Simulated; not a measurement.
Geometry relaxation of LaCuSeO (part 1 of 2)

System: LaCuSeO (8 atoms in the cell).
Method: DFT, PBE, plane waves, PAW, no spin polarisation.

The structure was built on a prototype by a generator; it need not be a known phase.

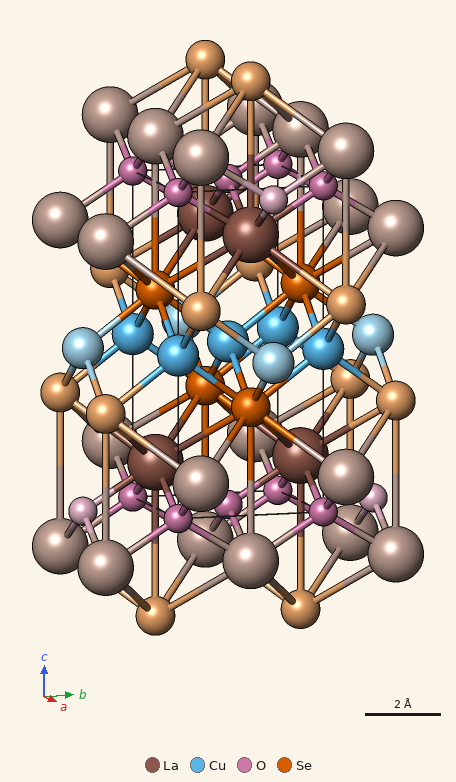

**Figure 1.** The starting structure (ball-and-stick view of the cell of the calculation, seen slightly off an axis; neighbours outside the cell are drawn fainter). An atom can appear more than once, as a periodic image.

### Results in brief

| quantity | value |
| --- | --- |
| outcome | converged |
| space group (tolerance 0.01 Å) | P4/nmm (129) |
| electrons treated | 104 |
| free energy | −37834.6655 eV |
| Fermi energy | 12.594 eV |
| gap on the k-point mesh | 1.50 eV |
| pressure | 0.01 GPa |
| final volume | 146.99 Å³ |
| largest force (length of the vector) at the end | 0.001 eV/Å |
| final cell | a = 4.076 Å, b = 4.076 Å, c = 8.849 Å, α = 90.00°, β = 90.00°, γ = 90.00° |
| hardware | 8 threads of Intel Xeon (Granite Rapids), 32 GiB of memory available, shared host |
| wall time | 15 s (CPU time 1.7 min) |
| peak memory | 0.95 GiB |

### Notes

Settings chosen away from the usual ones: scf.convergence.dr2_threshold set to 1e-09; relax.max_displacement set to 0.05. The program warns: the SCF threshold is looser than advised for the printed stress.

### Input
```yaml
crystal:
  lattice:
    - [4.0720345734, 0.0, 0.0]
    - [0.0, 4.0720345734, 0.0]
    - [0.0, 0.0, 8.8330236623]
  atoms:
    - { symbol: La, position: [0.5, 0.0, 0.1399711162] }
    - { symbol: La, position: [0.0, 0.5, 0.8600288838] }
    - { symbol: Cu, position: [0.0, 0.0, 0.5] }
    - { symbol: Cu, position: [0.5, 0.5, 0.5] }
    - { symbol: O, position: [0.0, 0.0, 0.0] }
    - { symbol: O, position: [0.5, 0.5, 0.0] }
    - { symbol: Se, position: [0.5, 0.0, 0.6688194057] }
    - { symbol: Se, position: [0.0, 0.5, 0.3311805943] }
basis:
  ecutwfc: 420
kpoints:
  mp_grid: { grid: [6, 6, 4] }
hamiltonian:
  xc: pbe
scf:
  occupations: { method: gaussian, width: 0.02 }
  convergence: { dr2_threshold: 1.0e-09 }
output:
  forces: true
  eigenvalues: true
  stress: true
relax:
  adjacent_minimum: "off"
  f_tol: 0.005
  max_steps: 80
  cell: { stress_tol: 0.05 }
  max_displacement: 0.05
```

Run as:
```bash
dft run input.yaml --threads 8 --pin off --max-ram 14336MiB --backend cpu --events-out ev --progress --plain --runs-dir out
```

### The program's output
```
Warning: relax.cell: scf.convergence.dr2_threshold = 1e-9 eV is looser than the 8e-10 eV advised for a relaxation that steers and ends on the stress (1e-10 eV for each atom of the cell: 8). What an SCF threshold leaves in a stress goes as its square root, and in the free energy as the threshold itself, and one threshold admits the most on a small cell: of the crystals measured, under no hybrid functional and no lock of the moments, on runs that ended without the residual-converged pass, on stresses that held no estimate of that error, the worst erred by over 100 MPa in a component at 1e-7 eV an atom and by under 5 at 1e-10. Set scf.convergence.dr2_threshold to 8e-10 eV or tighter. The threshold is an SCF's pass mark: one that does not reach it within its budget of iterations ends unconverged, or closes short of it on a stop that the run arms, and scf.convergence.dr2_threshold's page says what that costs each kind of run
Engine: dft, x86_64-unknown-linux-gnu
Pseudopotentials: kind: paw
Pseudopotential: La, paw, valence charge 11, recommended cutoff 420 eV (normal), La.paw
Pseudopotential: Cu, paw, valence charge 19, recommended cutoff 420 eV (normal), Cu.paw
Pseudopotential: O, paw, valence charge 6, recommended cutoff 420 eV (normal), O.paw
Pseudopotential: Se, paw, valence charge 16, recommended cutoff 420 eV (normal), Se.paw
Functional definition: PBE
  parameter kappa = 0.804
  parameter beta = 0.06672455060314922
  exchange = pbe_x(kappa = kappa, mu = beta*pi^2/3)
  correlation = pbe_c(beta = beta)
Crystal: 8 atoms, lattice volume = 146.464 Å³
Basis set: ecut = 420 eV, 2877 PW (Γ), exchange–correlation on 60×60×120 points (8 copies of the dense FFT grid, shifted against one another)
Bands: 63, of which v1, the nominal top of the filled ones, is band 52 counted from 1 (51 counted from 0)
Symmetry: 16 space group operations
Space group: P4/nmm (ITA 129), of the structure as read, at distance tolerance 5.3e-5 Å
k-points: 30 of 144
Non-local potential: La, projectors of the file, l = 0: 3, l = 1: 2, l = 2: 2, l = 3: 3
Non-local potential: Cu, projectors of the file, l = 0: 3, l = 1: 2, l = 2: 3, l = 3: 1
Non-local potential: O, projectors of the file, l = 0: 2, l = 1: 2, l = 2: 1
Non-local potential: Se, projectors of the file, l = 0: 2, l = 1: 2, l = 2: 3, l = 3: 1
PAW form: soft (Blöchl's): semilocal exchange-correlation on the pseudo side does not see the compensation charge
PAW one-centre angular grid: La, 590 points (default); XC on 64 Gauss nodes
PAW one-centre angular grid: Cu, 590 points (default); XC on 64 Gauss nodes
PAW one-centre angular grid: O, 110 points (default); XC on 64 Gauss nodes
PAW one-centre angular grid: Se, 590 points (default); XC on 64 Gauss nodes
Initial density: superposition of atomic densities (neutral atoms: chi_scale 0, normalization atom), corrected by the library's trained network
Initial wavefunctions: pseudopotential atomic-orbital guess
Functional: x = pbe(κ = 0.804, μ = 0.2195149727645171), c = pbe(β = 0.06672455060314922)
SCF iter   1: F=—  HF=-37834.663464 eV  |F-HF|=—  |Δ(HF+E_count)|=         —  Δρ=2.22e-3  dr2=4.99e-3  ethr=1.77e-3  ⟨swp⟩=7.1  Hψ=7070  notcnv=0
preconditioner: auto → Resta (q_TF=auto, 2.577 Å⁻¹)  ε∞=7.6  [insulator: Δε(μ)=1.521 eV  Ē_g=9.557 eV  σ=0.020 eV  W_gap=1.00  n_scr=38 (ndim 8)  ℏωp=24.5 eV  f_vac=0.001  D(μ)=0.00/eV (n_scr^D=0)  ε∞_Penn≈7.6]
SCF iter   2: F=—  HF=-37834.664691 eV  |F-HF|=—  |Δ(HF+E_count)|=   1.23e-3  Δρ=1.74e-3  dr2=2.60e-3  ethr=4.80e-6  ⟨swp⟩=2.9  Hψ=4057  notcnv=0  defer=183
SCF iter   3: F=—  HF=-37834.665260 eV  |F-HF|=—  |Δ(HF+E_count)|=   5.69e-4  Δρ=1.42e-3  dr2=2.24e-3  ethr=2.50e-6  ⟨swp⟩=2.0  Hψ=3400  notcnv=0  defer=183
SCF iter   4: F=—  HF=-37834.665064 eV  |F-HF|=—  |Δ(HF+E_count)|=   1.96e-4  Δρ=2.07e-4  dr2=6.57e-5  ethr=2.16e-6  ⟨swp⟩=2.0  Hψ=2434  notcnv=0  defer=183
SCF iter   5: F=—  HF=-37834.664978 eV  |F-HF|=—  |Δ(HF+E_count)|=   8.62e-5  Δρ=1.28e-4  dr2=2.97e-5  ethr=6.32e-8  ⟨swp⟩=2.0  Hψ=3084  notcnv=0  defer=183
SCF iter   6: F=—  HF=-37834.664986 eV  |F-HF|=—  |Δ(HF+E_count)|=   7.43e-6  Δρ=3.46e-5  dr2=2.48e-6  ethr=2.85e-8  ⟨swp⟩=2.0  Hψ=2900  notcnv=0  defer=183
SCF iter   7: F=—  HF=-37834.664987 eV  |F-HF|=—  |Δ(HF+E_count)|=   9.81e-7  Δρ=2.75e-5  dr2=9.41e-7  ethr=2.39e-9  ⟨swp⟩=2.0  Hψ=3106  notcnv=0  defer=183
SCF iter   8: F=—  HF=-37834.664987 eV  |F-HF|=—  |Δ(HF+E_count)|=   9.41e-8  Δρ=2.79e-6  dr2=1.56e-8  ethr=9.05e-10  ⟨swp⟩=2.0  Hψ=2524  notcnv=0  defer=183
SCF iter   9: F=—  HF=-37834.664987 eV  |F-HF|=—  |Δ(HF+E_count)|=   9.17e-9  Δρ=3.68e-6  dr2=1.40e-8  ethr=1.50e-11  ⟨swp⟩=2.0  Hψ=3267  notcnv=0  defer=183
SCF iter  10: F=-37834.664987 eV  HF=-37834.664987 eV  |F-HF|=4.37e-11  |Δ(HF+E_count)|=   1.37e-9  Δρ=3.71e-7  dr2=3.11e-10  ethr=1.00e-12  ⟨swp⟩=8.7  Hψ=8770  notcnv=0
SCF 1 converged in 10 iterations: F = -37834.664987 eV  dr2 = 3.11e-10
  greatest PAW one-centre occupation: 1.000 electrons in one spin orbital (limit 2), on the Cu atom at site 3 (counted from 0), in its partial waves of l = 0
relax step   1: F+E_penalty+E_count = -37834.66498674 eV  Δ(F+E_penalty+E_count) = +0.000e0 eV  max|allowed force component| = 9.698e-3 eV/Å  Δτ_max = 0.0000 Å  P = +0.278 GPa  Ω = 146.464 Å³  (10 SCF iters, accepted)
Crystal: 8 atoms, lattice volume = 148.527 Å³
Basis set: ecut = 420 eV, 2925 PW (Γ), exchange–correlation on 60×60×120 points (8 copies of the dense FFT grid, shifted against one another)
Initial density: handed on by an earlier stage of this run
Initial wavefunctions: those handed on with the density
iter 1 solved again at ethr=8.28e-6 eV; its pass at ethr=3.10e-3 eV (dr2=8.61e-3 eV) is discarded
SCF iter   1: F=—  HF=-37834.659933 eV  |F-HF|=—  |Δ(HF+E_count)|=         —  Δρ=2.38e-3  dr2=8.73e-3  ethr=8.28e-6  ⟨swp⟩=1.9  Hψ=9669  notcnv=0
preconditioner: auto → Resta (q_TF=auto, 2.571 Å⁻¹)  ε∞=7.5  [insulator: Δε(μ)=1.469 eV  Ē_g=9.531 eV  σ=0.020 eV  W_gap=1.00  n_scr=38 (ndim 8)  ℏωp=24.4 eV  f_vac=0.002  D(μ)=0.00/eV (n_scr^D=0)  ε∞_Penn≈7.5]
SCF iter   2: F=—  HF=-37834.658473 eV  |F-HF|=—  |Δ(HF+E_count)|=   1.46e-3  Δρ=1.70e-3  dr2=3.07e-3  ethr=8.28e-6  ⟨swp⟩=2.9  Hψ=3014  notcnv=0
SCF iter   3: F=—  HF=-37834.657838 eV  |F-HF|=—  |Δ(HF+E_count)|=   6.35e-4  Δρ=1.02e-3  dr2=1.65e-3  ethr=2.95e-6  ⟨swp⟩=2.1  Hψ=3639  notcnv=0
SCF iter   4: F=—  HF=-37834.657475 eV  |F-HF|=—  |Δ(HF+E_count)|=   3.62e-4  Δρ=3.09e-4  dr2=2.36e-4  ethr=1.58e-6  ⟨swp⟩=2.0  Hψ=2367  notcnv=0
SCF iter   5: F=—  HF=-37834.657427 eV  |F-HF|=—  |Δ(HF+E_count)|=   4.86e-5  Δρ=1.35e-4  dr2=2.78e-5  ethr=2.27e-7  ⟨swp⟩=2.0  Hψ=2757  notcnv=0
SCF iter   6: F=—  HF=-37834.657331 eV  |F-HF|=—  |Δ(HF+E_count)|=   9.58e-5  Δρ=3.13e-5  dr2=2.56e-6  ethr=2.67e-8  ⟨swp⟩=2.0  Hψ=3339  notcnv=0
SCF iter   7: F=—  HF=-37834.657331 eV  |F-HF|=—  |Δ(HF+E_count)|=   3.78e-7  Δρ=1.96e-5  dr2=6.07e-7  ethr=2.46e-9  ⟨swp⟩=2.1  Hψ=3167  notcnv=0
SCF iter   8: F=—  HF=-37834.657331 eV  |F-HF|=—  |Δ(HF+E_count)|=   2.92e-7  Δρ=9.74e-6  dr2=1.27e-7  ethr=5.84e-10  ⟨swp⟩=2.0  Hψ=3210  notcnv=0
SCF iter   9: F=—  HF=-37834.657331 eV  |F-HF|=—  |Δ(HF+E_count)|=   6.05e-9  Δρ=3.43e-6  dr2=1.40e-8  ethr=1.22e-10  ⟨swp⟩=2.2  Hψ=2922  notcnv=0
SCF iter  10: F=—  HF=-37834.657331 eV  |F-HF|=—  |Δ(HF+E_count)|=   4.45e-9  Δρ=1.85e-6  dr2=3.77e-9  ethr=1.35e-11  ⟨swp⟩=2.1  Hψ=2922  notcnv=0
SCF iter  11: F=-37834.657331 eV  HF=-37834.657331 eV  |F-HF|=5.02e-10  |Δ(HF+E_count)|=  2.55e-10  Δρ=6.01e-7  dr2=4.51e-10  ethr=1.00e-12  ⟨swp⟩=4.7  Hψ=8827  notcnv=0
SCF 2 converged in 11 iterations: F = -37834.657331 eV  dr2 = 4.51e-10
relax step   2: F+E_penalty+E_count = -37834.65733082 eV  Δ(F+E_penalty+E_count) = +7.656e-3 eV  max|allowed force component| = 1.196e-1 eV/Å  Δτ_max = 0.0192 Å  P = -0.474 GPa  Ω = 148.527 Å³  energy of the carried Pulay correction = -2.349e-3 eV  (11 SCF iters, rejected (line search))
Crystal: 8 atoms, lattice volume = 146.979 Å³
Basis set: ecut = 420 eV, 2893 PW (Γ), exchange–correlation on 60×60×120 points (8 copies of the dense FFT grid, shifted against one another)
iter 1 solved again at ethr=5.53e-6 eV; its pass at ethr=3.10e-3 eV (dr2=5.75e-3 eV) is discarded
SCF iter   1: F=—  HF=-37834.666576 eV  |F-HF|=—  |Δ(HF+E_count)|=         —  Δρ=1.92e-3  dr2=5.65e-3  ethr=5.53e-6  ⟨swp⟩=2.4  Hψ=9519  notcnv=0
preconditioner: auto → Resta (q_TF=auto, 2.575 Å⁻¹)  ε∞=7.6  [insulator: Δε(μ)=1.479 eV  Ē_g=9.527 eV  σ=0.020 eV  W_gap=1.00  n_scr=38 (ndim 8)  ℏωp=24.5 eV  f_vac=0.001  D(μ)=0.00/eV (n_scr^D=0)  ε∞_Penn≈7.6]
SCF iter   2: F=—  HF=-37834.665600 eV  |F-HF|=—  |Δ(HF+E_count)|=   9.76e-4  Δρ=1.34e-3  dr2=1.92e-3  ethr=5.44e-6  ⟨swp⟩=2.4  Hψ=2889  notcnv=0
SCF iter   3: F=—  HF=-37834.665220 eV  |F-HF|=—  |Δ(HF+E_count)|=   3.80e-4  Δρ=8.61e-4  dr2=1.09e-3  ethr=1.84e-6  ⟨swp⟩=2.0  Hψ=3590  notcnv=0
SCF iter   4: F=—  HF=-37834.664965 eV  |F-HF|=—  |Δ(HF+E_count)|=   2.55e-4  Δρ=2.10e-4  dr2=1.01e-4  ethr=1.05e-6  ⟨swp⟩=2.0  Hψ=2524  notcnv=0
SCF iter   5: F=—  HF=-37834.664947 eV  |F-HF|=—  |Δ(HF+E_count)|=   1.82e-5  Δρ=1.23e-4  dr2=1.80e-5  ethr=9.68e-8  ⟨swp⟩=2.1  Hψ=2803  notcnv=0
SCF iter   6: F=—  HF=-37834.664835 eV  |F-HF|=—  |Δ(HF+E_count)|=   1.12e-4  Δρ=2.43e-5  dr2=1.37e-6  ethr=1.73e-8  ⟨swp⟩=2.1  Hψ=3243  notcnv=0
SCF iter   7: F=—  HF=-37834.664837 eV  |F-HF|=—  |Δ(HF+E_count)|=   2.61e-6  Δρ=1.49e-5  dr2=3.42e-7  ethr=1.31e-9  ⟨swp⟩=2.0  Hψ=3280  notcnv=0
SCF iter   8: F=—  HF=-37834.664837 eV  |F-HF|=—  |Δ(HF+E_count)|=   1.84e-7  Δρ=8.48e-6  dr2=8.88e-8  ethr=3.29e-10  ⟨swp⟩=2.1  Hψ=3081  notcnv=0
SCF iter   9: F=—  HF=-37834.664837 eV  |F-HF|=—  |Δ(HF+E_count)|=  3.57e-10  Δρ=2.40e-6  dr2=7.18e-9  ethr=8.53e-11  ⟨swp⟩=2.2  Hψ=2817  notcnv=0
SCF iter  10: F=—  HF=-37834.664837 eV  |F-HF|=—  |Δ(HF+E_count)|=   2.76e-9  Δρ=1.03e-6  dr2=1.15e-9  ethr=6.91e-12  ⟨swp⟩=2.0  Hψ=3012  notcnv=0
SCF iter  11: F=-37834.664837 eV  HF=-37834.664837 eV  |F-HF|=1.31e-10  |Δ(HF+E_count)|=  1.16e-10  Δρ=3.45e-7  dr2=1.64e-10  ethr=1.00e-12  ⟨swp⟩=5.3  Hψ=7228  notcnv=0
SCF 3 converged in 11 iterations: F = -37834.664837 eV  dr2 = 1.64e-10
relax step   3: F+E_penalty+E_count = -37834.66483734 eV  Δ(F+E_penalty+E_count) = +1.494e-4 eV  max|allowed force component| = 1.150e-2 eV/Å  Δτ_max = 0.0040 Å  P = -0.003 GPa  Ω = 146.979 Å³  energy of the carried Pulay correction = -5.895e-4 eV  (11 SCF iters, accepted)
Crystal: 8 atoms, lattice volume = 146.959 Å³
iter 1 solved again at ethr=2.35e-9 eV; its pass at ethr=3.10e-3 eV (dr2=2.44e-6 eV) is discarded
SCF iter   1: F=—  HF=-37834.664980 eV  |F-HF|=—  |Δ(HF+E_count)|=         —  Δρ=4.21e-5  dr2=2.39e-6  ethr=2.35e-9  ⟨swp⟩=2.4  Hψ=8419  notcnv=0
preconditioner: auto → Resta (q_TF=auto, 2.576 Å⁻¹)  ε∞=7.6  [insulator: Δε(μ)=1.504 eV  Ē_g=9.550 eV  σ=0.020 eV  W_gap=1.00  n_scr=38 (ndim 8)  ℏωp=24.5 eV  f_vac=0.001  D(μ)=0.00/eV (n_scr^D=0)  ε∞_Penn≈7.6]
SCF iter   2: F=—  HF=-37834.664872 eV  |F-HF|=—  |Δ(HF+E_count)|=   1.08e-4  Δρ=1.77e-5  dr2=4.04e-7  ethr=2.30e-9  ⟨swp⟩=2.0  Hψ=2757  notcnv=0
SCF iter   3: F=—  HF=-37834.664872 eV  |F-HF|=—  |Δ(HF+E_count)|=   8.31e-8  Δρ=8.41e-6  dr2=1.26e-7  ethr=3.89e-10  ⟨swp⟩=2.1  Hψ=2981  notcnv=0
SCF iter   4: F=—  HF=-37834.664872 eV  |F-HF|=—  |Δ(HF+E_count)|=   9.86e-9  Δρ=5.72e-6  dr2=2.98e-8  ethr=1.22e-10  ⟨swp⟩=2.0  Hψ=2875  notcnv=0
SCF iter   5: F=—  HF=-37834.664872 eV  |F-HF|=—  |Δ(HF+E_count)|=   4.02e-9  Δρ=2.46e-6  dr2=7.97e-9  ethr=2.87e-11  ⟨swp⟩=2.0  Hψ=3433  notcnv=0
SCF iter   6: F=—  HF=-37834.664872 eV  |F-HF|=—  |Δ(HF+E_count)|=  4.58e-10  Δρ=9.07e-7  dr2=1.20e-9  ethr=7.66e-12  ⟨swp⟩=2.0  Hψ=2212  notcnv=0
SCF iter   7: F=-37834.664872 eV  HF=-37834.664872 eV  |F-HF|=7.28e-12  |Δ(HF+E_count)|=  7.28e-11  Δρ=2.47e-7  dr2=1.01e-10  ethr=1.00e-12  ⟨swp⟩=4.0  Hψ=6657  notcnv=0
SCF 4 converged in 7 iterations: F = -37834.664872 eV  dr2 = 1.01e-10
relax step   4: F+E_penalty+E_count = -37834.66487205 eV  Δ(F+E_penalty+E_count) = -3.471e-5 eV  max|allowed force component| = 8.188e-3 eV/Å  Δτ_max = 0.0004 Å  P = +0.017 GPa  Ω = 146.959 Å³  energy of the carried Pulay correction = -5.664e-4 eV  (7 SCF iters, accepted)
Crystal: 8 atoms, lattice volume = 146.990 Å³
iter 1 solved again at ethr=1.17e-8 eV; its pass at ethr=3.10e-3 eV (dr2=1.21e-5 eV) is discarded
SCF iter   1: F=—  HF=-37834.664953 eV  |F-HF|=—  |Δ(HF+E_count)|=         —  Δρ=9.67e-5  dr2=1.14e-5  ethr=1.17e-8  ⟨swp⟩=2.0  Hψ=8087  notcnv=0
preconditioner: auto → Resta (q_TF=auto, 2.575 Å⁻¹)  ε∞=7.6  [insulator: Δε(μ)=1.503 eV  Ē_g=9.550 eV  σ=0.020 eV  W_gap=1.00  n_scr=38 (ndim 8)  ℏωp=24.5 eV  f_vac=0.001  D(μ)=0.00/eV (n_scr^D=0)  ε∞_Penn≈7.6]
SCF iter   2: F=—  HF=-37834.664848 eV  |F-HF|=—  |Δ(HF+E_count)|=   1.05e-4  Δρ=6.57e-5  dr2=3.57e-6  ethr=1.10e-8  ⟨swp⟩=2.0  Hψ=2544  notcnv=0
SCF iter   3: F=—  HF=-37834.664849 eV  |F-HF|=—  |Δ(HF+E_count)|=   4.89e-7  Δρ=3.39e-5  dr2=1.31e-6  ethr=3.43e-9  ⟨swp⟩=2.0  Hψ=3450  notcnv=0
SCF iter   4: F=—  HF=-37834.664849 eV  |F-HF|=—  |Δ(HF+E_count)|=   2.14e-7  Δρ=1.01e-5  dr2=1.20e-7  ethr=1.26e-9  ⟨swp⟩=2.0  Hψ=2490  notcnv=0
SCF iter   5: F=—  HF=-37834.664849 eV  |F-HF|=—  |Δ(HF+E_count)|=   7.40e-9  Δρ=4.20e-6  dr2=1.96e-8  ethr=1.15e-10  ⟨swp⟩=2.0  Hψ=3339  notcnv=0
SCF iter   6: F=—  HF=-37834.664849 eV  |F-HF|=—  |Δ(HF+E_count)|=   4.40e-9  Δρ=1.01e-6  dr2=1.35e-9  ethr=1.89e-11  ⟨swp⟩=2.0  Hψ=3098  notcnv=0
SCF iter   7: F=-37834.664849 eV  HF=-37834.664849 eV  |F-HF|=5.09e-11  |Δ(HF+E_count)|=  3.49e-10  Δρ=3.98e-7  dr2=1.90e-10  ethr=1.00e-12  ⟨swp⟩=4.2  Hψ=6582  notcnv=0
SCF 5 converged in 7 iterations: F = -37834.664849 eV  dr2 = 1.90e-10
```
